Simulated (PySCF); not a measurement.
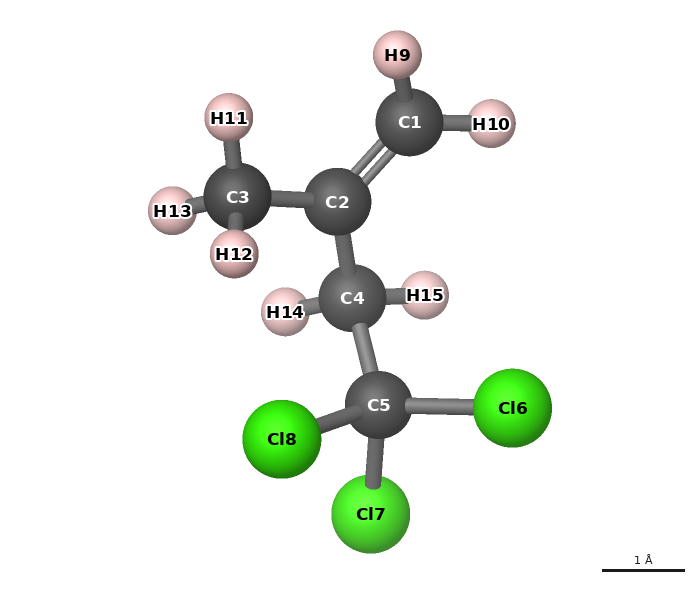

Atoms carry their numbers in the input. Geometry: a frame of a GFN2-xTB molecular-dynamics simulation, not a minimum.

List the bonds and their lengths.

```
  bond  length (Å)   order
 C1–C2       1.327  double
 C1–H9       1.103  single
C1–H10       1.092  single
 C2–C3       1.462  single
 C2–C4       1.480  single
C3–H11       1.045  single
C3–H12       1.068  single
C3–H13       1.058  single
 C4–C5       1.510  single
C4–H14       1.107  single
C4–H15       1.113  single
C5–Cl6       1.823  single
C5–Cl7       1.744  single
C5–Cl8       1.776  single
```

The PBE0/pcSseg-1 NMR shielding run behind this (15 atoms in its input) took 50 s on one thread of Intel Xeon 6975P-C, with a peak memory of 0.85 GiB. The host was shared with other jobs, which can slow a run.
